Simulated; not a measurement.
# Photoemission of amorphous In2O3, part 4 of 7

Wanted: XPS lines and valence band of amorphous In2O3, from a random start taken through short hot and cool dynamics. Spin–orbit coupling is left out of the bands throughout.

DFT, PBE, plane-wave PAW, scalar-relativistic; PAW set soft_1.

So far. Step 4 (Dynamics at 1650 K): Beyond half the shortest lattice vector, 4.0 Å, g(r) counts periodic images.

## Step 5: Dynamics at 300 K

A short run with the thermostat set to 300 K, starting from rest and too brief to equilibrate, lets it settle further; the cutoff and mesh are cut down, since only a plausible structure is wanted.

File input.yaml:

```yaml
crystal:
  lattice:
    - [7.9594452596, 0.0, 0.0]
    - [0.0, 7.9594452596, 0.0]
    - [0.0, 0.0, 7.9594452596]
  atoms:
    - { symbol: In, position: [0.3327569535, 0.4760075678, 0.2569235852] }
    - { symbol: In, position: [0.237083506, 1.1406803604, 0.535469134] }
    - { symbol: In, position: [-0.021335433, 0.8913094646, 0.8839883391] }
    - { symbol: In, position: [0.5909433456, 0.1659770538, 0.2251584684] }
    - { symbol: In, position: [0.8446045699, 0.3947697806, 0.9587823916] }
    - { symbol: In, position: [0.6885783749, 0.641334049, 0.2109690328] }
    - { symbol: In, position: [0.2175300239, 0.1620188005, 1.009759341] }
    - { symbol: In, position: [0.2669367022, 0.8172310898, 0.3342908516] }
    - { symbol: In, position: [0.3204445731, 0.5668170252, 0.8574131399] }
    - { symbol: In, position: [-0.007304596, 0.5582636329, 0.6025046349] }
    - { symbol: In, position: [0.8318886287, 1.1590014377, 0.6224240844] }
    - { symbol: In, position: [-0.0368827961, 0.0269195204, 0.2628879483] }
    - { symbol: In, position: [0.5849648731, 0.8897782973, 0.9530583012] }
    - { symbol: In, position: [0.599991908, 0.8031290253, 0.5686567231] }
    - { symbol: O, position: [-0.1592881203, 0.6817809853, -0.0040312672] }
    - { symbol: O, position: [0.0933007751, 0.2054693659, 0.7364912661] }
    - { symbol: O, position: [0.1385821299, -0.0737104239, 0.0950281034] }
    - { symbol: O, position: [0.5163245909, 0.7052927896, 0.7838238366] }
    - { symbol: O, position: [0.1351653887, 0.6018111145, 0.3958984973] }
    - { symbol: O, position: [0.0520998545, 0.940747496, 0.4755939738] }
    - { symbol: O, position: [0.8677406234, 0.2726910199, 0.3757300207] }
    - { symbol: O, position: [0.6157197869, 0.4212428661, 0.1132798113] }
    - { symbol: O, position: [0.1157698012, 0.7154771578, 0.7655069315] }
    - { symbol: O, position: [0.7704297486, 1.0146549427, 0.821184658] }
    - { symbol: O, position: [-0.1929863506, 0.7003480537, 0.4296069161] }
    - { symbol: O, position: [0.9403782943, 0.197110941, 1.0695650521] }
    - { symbol: O, position: [0.6818361963, 0.9380136177, 0.2087326746] }
    - { symbol: O, position: [0.1659357835, 0.4196493213, 1.0322186361] }
    - { symbol: O, position: [0.4466095467, -0.0490450259, 0.4449533747] }
    - { symbol: O, position: [-0.2159654779, 0.4008989873, 0.7060692388] }
    - { symbol: O, position: [0.4744902167, 0.117862421, 0.9712570737] }
    - { symbol: O, position: [0.3122664935, 0.205279957, 0.2969946239] }
    - { symbol: O, position: [0.427048237, 0.3539036193, 0.6325764248] }
    - { symbol: O, position: [0.4333417583, 0.704150519, 0.1381115665] }
    - { symbol: O, position: [0.5032476002, 0.4781951229, 0.4883235855] }
kpoints:
  mp_grid: { grid: [1, 1, 1] }
scf:
  occupations: { method: fermi_dirac, width: 0.1 }
  n_extra_bands: 23
hamiltonian:
  xc: pbe
  pseudopotentials: { kind: paw, paw: { folder: soft_1 } }
output:
  forces: true
basis:
  ecutwfc: 320
md:
  timestep: 1.5
  n_steps: 264
  ensemble: nvt_langevin
  temperature: 300
  seed: 1
```

Launch:

```sh
dft run input.yaml --threads 8 --pin off --max-ram 23552MiB --backend cpu --events-out ev --progress --plain --runs-dir out
```

Numbers of over 12 decimals in the logs are rounded to 6 here.

The log of the run:

```text
[...]
Crystal: 35 atoms, lattice volume = 504.253 Å³
Basis set: ecut = 320 eV, 6619 PW (Γ), exchange–correlation on 96×96×96 points (8 copies of the dense FFT grid, shifted against one another)
Bands: 177, of which v1, the nominal top of the filled ones, is band 154 counted from 1 (153 counted from 0)
Symmetry: 1 space group operations
k-points: 1
[...]
SCF iter   1: F=—  HF=-90277.869050 eV  |F-HF|=—  |Δ(HF+E_count)|=         —  Δρ=9.38e-2  dr2=6.69e1  ethr=3.10e-3  ⟨swp⟩=6.0  Hψ=643  notcnv=0
[...]
SCF iter  17: F=-90268.866167 eV  HF=-90268.866167 eV  |F-HF|=3.61e-9  |Δ(HF+E_count)|=   4.55e-9  Δρ=9.73e-7  dr2=5.10e-9  ethr=1.14e-11  ⟨swp⟩=2.0  Hψ=634  notcnv=0
SCF 1 converged in 17 iterations: F = -90268.866167 eV  dr2 = 5.10e-9
[...]
md step     0: t =     0.00 fs  T =     0.0 K  F+E_penalty+E_count = -90268.86616733 eV  E_kin = 0.000000 eV  (17 SCF iters)
[...]
SCF iter   7: F=-90268.920827 eV  HF=-90268.920827 eV  |F-HF|=1.72e-9  |Δ(HF+E_count)|=   1.60e-9  Δρ=1.40e-6  dr2=1.09e-8  ethr=1.14e-11  ⟨swp⟩=4.0  Hψ=541  notcnv=0
SCF 2 converged in 7 iterations: F = -90268.920827 eV  dr2 = 1.09e-8
md step     1: t =     1.50 fs  T =    21.3 K  F+E_penalty+E_count = -90268.92082724 eV  E_kin = 0.096377 eV  (7 SCF iters)
[...]
SCF iter   8: F=-90269.078471 eV  HF=-90269.078471 eV  |F-HF|=4.39e-9  |Δ(HF+E_count)|=   3.60e-8  Δρ=1.82e-6  dr2=1.73e-8  ethr=1.14e-11  ⟨swp⟩=4.0  Hψ=541  notcnv=0
SCF 3 converged in 8 iterations: F = -90269.078471 eV  dr2 = 1.73e-8
[...]
md step     2: t =     3.00 fs  T =    66.2 K  F+E_penalty+E_count = -90269.07847144 eV  E_kin = 0.299342 eV  (8 SCF iters)
[... from here on, the SCF cycles and remarks between the steps are left out ...]
md step     3: t =     4.50 fs  T =   124.5 K  F+E_penalty+E_count = -90269.32143730 eV  E_kin = 0.563336 eV  (9 SCF iters)
md step     4: t =     6.00 fs  T =   201.7 K  F+E_penalty+E_count = -90269.63476871 eV  E_kin = 0.912664 eV  (9 SCF iters)
md step     5: t =     7.50 fs  T =   281.5 K  F+E_penalty+E_count = -90270.00198649 eV  E_kin = 1.273510 eV  (7 SCF iters)
md step     6: t =     9.00 fs  T =   392.1 K  F+E_penalty+E_count = -90270.40350737 eV  E_kin = 1.773678 eV  (7 SCF iters)
md step     7: t =    10.50 fs  T =   487.8 K  F+E_penalty+E_count = -90270.81273365 eV  E_kin = 2.207011 eV  (6 SCF iters)
md step     8: t =    12.00 fs  T =   569.6 K  F+E_penalty+E_count = -90271.19760471 eV  E_kin = 2.576710 eV  (6 SCF iters)
md step     9: t =    13.50 fs  T =   639.2 K  F+E_penalty+E_count = -90271.53693910 eV  E_kin = 2.891952 eV  (7 SCF iters)
md step    10: t =    15.00 fs  T =   699.4 K  F+E_penalty+E_count = -90271.81565951 eV  E_kin = 3.164025 eV  (10 SCF iters)
md step    11: t =    16.50 fs  T =   710.4 K  F+E_penalty+E_count = -90272.01666647 eV  E_kin = 3.213731 eV  (6 SCF iters)
md step    12: t =    18.00 fs  T =   719.1 K  F+E_penalty+E_count = -90272.13663310 eV  E_kin = 3.253494 eV  (6 SCF iters)
md step    13: t =    19.50 fs  T =   679.8 K  F+E_penalty+E_count = -90272.19165673 eV  E_kin = 3.075522 eV  (6 SCF iters)
md step    14: t =    21.00 fs  T =   683.0 K  F+E_penalty+E_count = -90272.21406202 eV  E_kin = 3.090134 eV  (7 SCF iters)
md step    15: t =    22.50 fs  T =   682.5 K  F+E_penalty+E_count = -90272.23067611 eV  E_kin = 3.087703 eV  (7 SCF iters)
md step    16: t =    24.00 fs  T =   675.1 K  F+E_penalty+E_count = -90272.25203277 eV  E_kin = 3.054017 eV  (6 SCF iters)
md step    17: t =    25.50 fs  T =   682.7 K  F+E_penalty+E_count = -90272.28677812 eV  E_kin = 3.088421 eV  (6 SCF iters)
md step    18: t =    27.00 fs  T =   683.2 K  F+E_penalty+E_count = -90272.34606509 eV  E_kin = 3.090919 eV  (7 SCF iters)
md step    19: t =    28.50 fs  T =   708.6 K  F+E_penalty+E_count = -90272.42846311 eV  E_kin = 3.205876 eV  (7 SCF iters)
md step    20: t =    30.00 fs  T =   733.1 K  F+E_penalty+E_count = -90272.52988520 eV  E_kin = 3.316745 eV  (9 SCF iters)
md step    21: t =    31.50 fs  T =   743.1 K  F+E_penalty+E_count = -90272.64685201 eV  E_kin = 3.362033 eV  (7 SCF iters)
md step    22: t =    33.00 fs  T =   745.9 K  F+E_penalty+E_count = -90272.77143218 eV  E_kin = 3.374355 eV  (6 SCF iters)
md step    23: t =    34.50 fs  T =   782.2 K  F+E_penalty+E_count = -90272.90390080 eV  E_kin = 3.538667 eV  (7 SCF iters)
md step    24: t =    36.00 fs  T =   810.1 K  F+E_penalty+E_count = -90273.04042875 eV  E_kin = 3.664852 eV  (6 SCF iters)
md step    25: t =    37.50 fs  T =   812.7 K  F+E_penalty+E_count = -90273.17359061 eV  E_kin = 3.676937 eV  (6 SCF iters)
md step    26: t =    39.00 fs  T =   829.9 K  F+E_penalty+E_count = -90273.29833672 eV  E_kin = 3.754597 eV  (6 SCF iters)
md step    27: t =    40.50 fs  T =   819.5 K  F+E_penalty+E_count = -90273.40780006 eV  E_kin = 3.707614 eV  (6 SCF iters)
md step    28: t =    42.00 fs  T =   802.9 K  F+E_penalty+E_count = -90273.50400364 eV  E_kin = 3.632528 eV  (7 SCF iters)
md step    29: t =    43.50 fs  T =   787.8 K  F+E_penalty+E_count = -90273.58043608 eV  E_kin = 3.563903 eV  (7 SCF iters)
md step    30: t =    45.00 fs  T =   786.3 K  F+E_penalty+E_count = -90273.62934300 eV  E_kin = 3.557509 eV  (9 SCF iters)
md step    31: t =    46.50 fs  T =   771.5 K  F+E_penalty+E_count = -90273.65308902 eV  E_kin = 3.490194 eV  (6 SCF iters)
md step    32: t =    48.00 fs  T =   744.1 K  F+E_penalty+E_count = -90273.65965948 eV  E_kin = 3.366285 eV  (6 SCF iters)
md step    33: t =    49.50 fs  T =   715.2 K  F+E_penalty+E_count = -90273.65708229 eV  E_kin = 3.235696 eV  (6 SCF iters)
md step    34: t =    51.00 fs  T =   722.8 K  F+E_penalty+E_count = -90273.65547636 eV  E_kin = 3.269818 eV  (6 SCF iters)
md step    35: t =    52.50 fs  T =   706.7 K  F+E_penalty+E_count = -90273.65703107 eV  E_kin = 3.197137 eV  (6 SCF iters)
md step    36: t =    54.00 fs  T =   721.6 K  F+E_penalty+E_count = -90273.65772175 eV  E_kin = 3.264783 eV  (6 SCF iters)
md step    37: t =    55.50 fs  T =   713.6 K  F+E_penalty+E_count = -90273.65567419 eV  E_kin = 3.228498 eV  (6 SCF iters)
md step    38: t =    57.00 fs  T =   697.0 K  F+E_penalty+E_count = -90273.64951394 eV  E_kin = 3.153098 eV  (7 SCF iters)
md step    39: t =    58.50 fs  T =   682.7 K  F+E_penalty+E_count = -90273.63848389 eV  E_kin = 3.088410 eV  (7 SCF iters)
[...]
md step    67: t =   100.50 fs  T =   410.4 K  F+E_penalty+E_count = -90273.82873040 eV  E_kin = 1.856876 eV  (6 SCF iters)
md step    68: t =   102.00 fs  T =   393.5 K  F+E_penalty+E_count = -90273.83391446 eV  E_kin = 1.780455 eV  (6 SCF iters)
md step    69: t =   103.50 fs  T =   395.7 K  F+E_penalty+E_count = -90273.83571751 eV  E_kin = 1.790274 eV  (6 SCF iters)
md step    70: t =   105.00 fs  T =   400.1 K  F+E_penalty+E_count = -90273.85149985 eV  E_kin = 1.810206 eV  (9 SCF iters)
md step    71: t =   106.50 fs  T =   406.4 K  F+E_penalty+E_count = -90273.88598769 eV  E_kin = 1.838421 eV  (6 SCF iters)
md step    72: t =   108.00 fs  T =   427.2 K  F+E_penalty+E_count = -90273.93262041 eV  E_kin = 1.932739 eV  (6 SCF iters)
md step    73: t =   109.50 fs  T =   429.5 K  F+E_penalty+E_count = -90273.98736105 eV  E_kin = 1.943217 eV  (6 SCF iters)
md step    74: t =   111.00 fs  T =   421.7 K  F+E_penalty+E_count = -90274.05415105 eV  E_kin = 1.907638 eV  (6 SCF iters)
md step    75: t =   112.50 fs  T =   423.0 K  F+E_penalty+E_count = -90274.13371334 eV  E_kin = 1.913887 eV  (6 SCF iters)
md step    76: t =   114.00 fs  T =   437.1 K  F+E_penalty+E_count = -90274.21680692 eV  E_kin = 1.977528 eV  (6 SCF iters)
md step    77: t =   115.50 fs  T =   442.9 K  F+E_penalty+E_count = -90274.30395010 eV  E_kin = 2.003749 eV  (6 SCF iters)
SCF iter   1: F=—  HF=-90274.396374 eV  |F-HF|=—  |Δ(HF+E_count)|=         —  Δρ=2.70e-4  dr2=1.39e-4  ethr=2.32e-7  ⟨swp⟩=4.0  Hψ=544  notcnv=0  defer=11
[...]
SCF iter   6: F=-90274.396361 eV  HF=-90274.396361 eV  |F-HF|=3.86e-9  |Δ(HF+E_count)|=   4.45e-8  Δρ=1.48e-6  dr2=1.34e-8  ethr=1.14e-11  ⟨swp⟩=2.0  Hψ=636  notcnv=0
SCF 79 converged in 6 iterations: F = -90274.396361 eV  dr2 = 1.34e-8
md step    78: t =   117.00 fs  T =   440.0 K  F+E_penalty+E_count = -90274.39636079 eV  E_kin = 1.990772 eV  (6 SCF iters)
SCF iter   1: F=—  HF=-90274.488088 eV  |F-HF|=—  |Δ(HF+E_count)|=         —  Δρ=1.90e-4  dr2=6.54e-5  ethr=4.50e-7  ⟨swp⟩=4.0  Hψ=552  notcnv=0  defer=11
[...]
```

Run time: 2.9 min. Hardware: 8 threads of Intel Xeon at 2.60GHz (Ice Lake), shared host; peak memory 0.57 GiB.

The trajectory, sampled:

```csv
time (fs),T (K),potential (meV/atom)
0.0,0,0.0
27.0,683,-99.4
52.5,707,-136.9
79.5,530,-144.2
105.0,400,-142.4
132.0,433,-162.4
159.0,397,-158.0
184.5,313,-159.8
211.5,364,-171.4
237.0,281,-161.0
264.0,259,-169.3
291.0,313,-169.2
316.5,290,-170.7
343.5,294,-179.1
369.0,232,-174.7
396.0,329,-183.2
```

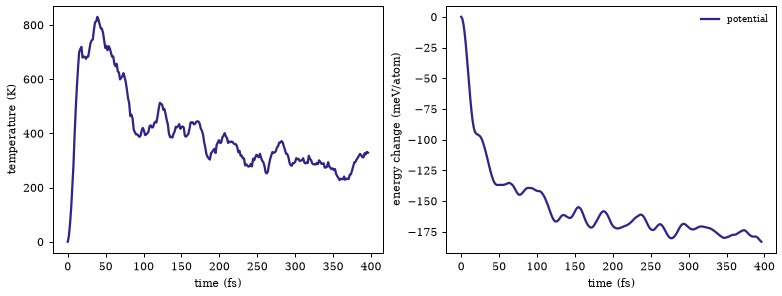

Temperature and energies against time.

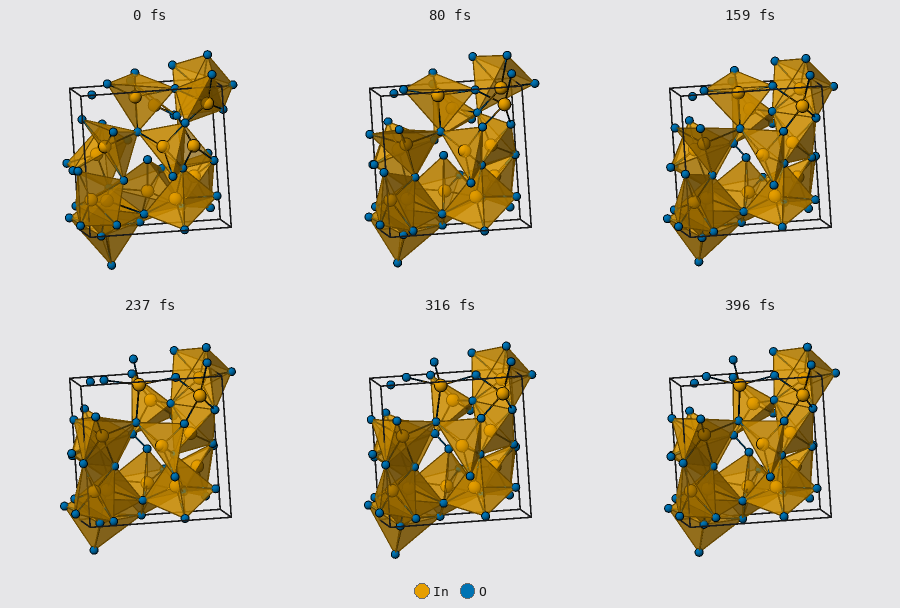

6 frames of the run. Bonds to atoms that aren't drawn are left out.

Mean square displacement at the end: In 0.097 Å², O 0.22 Å².

Positions (Å) and forces (eV/Å) at 396.0 fs:

```xyz
35
Lattice="7.959 0.000 0.000 0.000 7.959 0.000 0.000 0.000 7.959" Properties=species:S:1:pos:R:3:forces:R:3 pbc="T T T"
In    2.553    3.806    1.735   -0.377   -1.187   -0.287
In    2.221    9.053    4.377   -0.485    0.016   -0.141
In   -0.026    6.833    6.964   -0.176   -0.591    0.422
In    4.505    1.385    1.888   -0.305    0.523    0.706
In    6.968    3.391    7.724   -0.107    0.367    0.771
In    5.383    5.165    1.771    0.405   -0.128    0.077
In    1.648    1.326    8.038    0.327    0.375    0.618
In    1.882    6.573    2.635    0.008   -1.093   -0.705
In    2.583    4.409    6.367   -0.631   -0.144    0.904
In   -0.156    4.401    4.374    0.444   -0.786   -0.028
In    6.944    9.177    5.089   -0.347   -0.023   -0.133
In   -0.637    0.204    2.009   -0.302    0.950   -0.224
In    4.527    7.206    7.684   -0.225   -0.658   -0.979
In    4.816    6.215    4.715   -0.197    0.311    0.233
O    -1.288    5.407    0.144    0.712    0.155   -0.467
O     1.037    0.918    6.099   -0.635   -0.259   -0.976
O     1.124   -0.634    0.734   -0.615   -0.338    0.128
O     4.285    5.475    6.577   -0.370   -0.268   -0.665
O     0.829    4.626    2.564   -0.062    0.707    0.408
O     0.450    7.771    3.655    0.350    0.296    0.879
O     6.124    1.658    3.219    0.507   -0.467    0.208
O     4.798    3.282    1.074    0.182    0.458   -0.153
O     1.001    5.605    5.646    0.237   -0.130   -0.011
O     6.050    7.483    6.061    0.305    0.479   -0.242
O    -1.630    5.522    3.588   -0.938    0.571   -0.563
O     7.411    1.513    8.365    0.117   -0.149   -0.329
O     5.460    7.451    1.523   -0.003   -0.436    0.593
O     1.417    3.466    7.836    0.396    0.196   -0.301
O     3.434   -0.478    3.765    0.591   -0.161    0.495
O    -1.346    3.220    5.699    0.598   -0.164   -0.502
O     3.747    1.093    7.812   -0.535    0.052   -0.437
O     2.309    1.662    2.263    0.545    0.242   -0.261
O     2.737    3.170    4.677   -0.476   -0.349    0.767
O     3.369    5.679    1.286   -0.042    0.825    0.217
O     3.472    3.918    3.705    1.104    0.806   -0.021
```

The pair distribution g(r) has structure finer than the step of the table below, so its rows give means over 0.25 Å, whole bins alone (the curve runs from 0.0348 to 5.54 Å). Peaks (Å: height): O–O 1.428: 1.28, 2.821: 2.91, 3.030: 2.74, 3.308: 3.79, 3.587: 1.52, 3.796: 1.09, 4.980: 1.09; O–In 2.124: 9.93, 4.701: 2.04; In–In 3.099: 2.98, 3.378: 3.09, 3.587: 3.08, 3.865: 2.56, 4.074: 1.51, 4.771: 1.39, 5.467: 1.33.

From the last frames. Table of pair distribution g(r) by r; means over each step:

```csv
r (Å),O–O,O–In,In–In
1.00,0,0,0
1.25,0.0434,0,0
1.50,0.314,0,0
1.75,0,0,0
2.00,0,3.92,0
2.25,0,3.61,0
2.50,0.00605,0.581,0
2.75,1.46,0.195,0
3.00,2.16,0.291,1.66
3.25,2.30,0.576,1.92
3.50,1.29,0.578,1.81
3.75,0.916,0.663,1.73
4.00,0.679,1.00,1.29
4.25,0.867,1.28,0.546
4.50,0.614,1.17,0.633
4.75,0.436,1.83,0.982
5.00,0.661,1.14,0.572
5.25,1.06,0.936,0.909
```

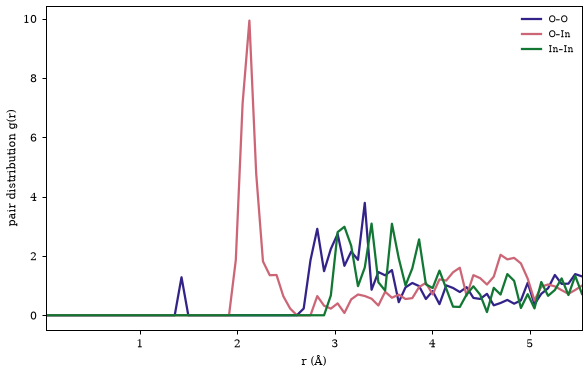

Pair distribution g(r) against r.

Beyond half the shortest lattice vector, 4.0 Å, g(r) counts periodic images.

This step gave:

```yaml
free_energy: -90275.2770 eV
fermi_energy: 9.363 eV
gap_by_band_count: 2.580 eV
```

(Continued in part 5 of 7.)

[Logs are printed without paths, hosts, clocks, repeated set-up lines and the standing remarks that a program may print on its own settings, such as how far it seeks lower states.]

[Hosts, paths, dates, database ids (printed as entryN), source tags and the programs' standing remarks are cut or masked in the printed files.]

[Maps of the electrostatic potential energy from the program leave out the sawtooth potential of an applied field or a dipole correction, so their vacuum need not be flat; work functions include it.]
